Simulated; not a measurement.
# LiF: what the fields show

```
Li F
1.0
     3.98974    0.00000    0.00000
     0.00000    3.98974    0.00000
     0.00000    0.00000    3.98974
Li F
4 4
Direct
  0.00000 0.00000 0.00000
  0.50000 0.50000 0.00000
  0.50000 0.00000 0.50000
  0.00000 0.50000 0.50000
  0.50000 0.00000 0.00000
  0.00000 0.50000 0.00000
  0.00000 0.00000 0.50000
  0.50000 0.50000 0.50000
```

Space group Fm-3m; started from the rocksalt prototype, which need not be the ambient phase; computed pressure about 4 GPa in this cell.

Theory: DFT, PBE, plane waves, PAW.

Core electrons are frozen (PAW), and the valence fields are smoothed inside the atomic spheres.

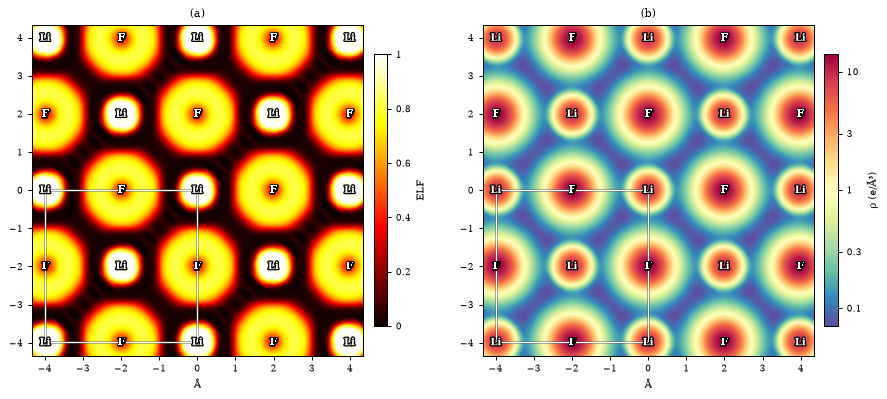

Figure 1. (a) electron localisation function; (b) valence electron density on the (100) plane of the conventional cell.

### Describe what can be read from this map.

Atoms in the plane: Li and F.
Li–F (1.99 Å): ρ is about 0.28 e/Å³ halfway; the ELF peaks at about 0.80 in the valence shell of F, 0.6 Å from its nucleus, and falls to about 0 next to Li (a largely ionic contact).
Between the atoms the lowest density in this plane is 0.07 e/Å³.
The features right at Li lie inside the PAW spheres, where the map follows smoothed inner orbitals and isn't to be read closely.

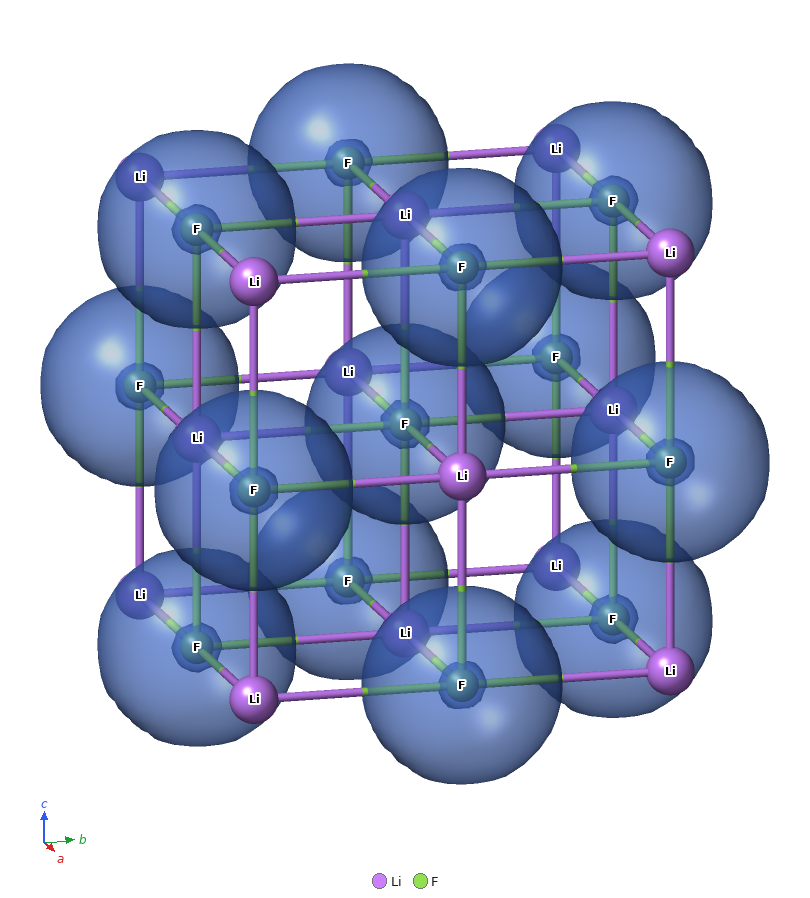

Figure 2. Isosurface of the ELF at 0.6 (blue), seen slightly off an axis. Core shells and regions of very low density are left out. Sticks mark near contacts.

### Describe the localisation domains.

At this value the surface marks out four regions wrapped around F (the valence shell of each), counted in one cell of 8 atoms. Regions shared between cells count once.

### Does the calculation make it a metal, or give it a gap?

It is gapped, with a Kohn–Sham gap of 9.3 eV on the k-point mesh, an upper bound to the gap of this method.

Run time: the PBE single point behind this (2 atoms in its input) took 0.39 s of wall time on 4 threads of Arm Neoverse V1, with a peak memory of 0.25 GiB. Launch command: `dft run input.yaml --threads 4 --pin off --max-ram 4608MiB --backend cpu --events-out ev --progress --plain --runs-dir out`. The host was shared, so the time is rough. The program was a development build.
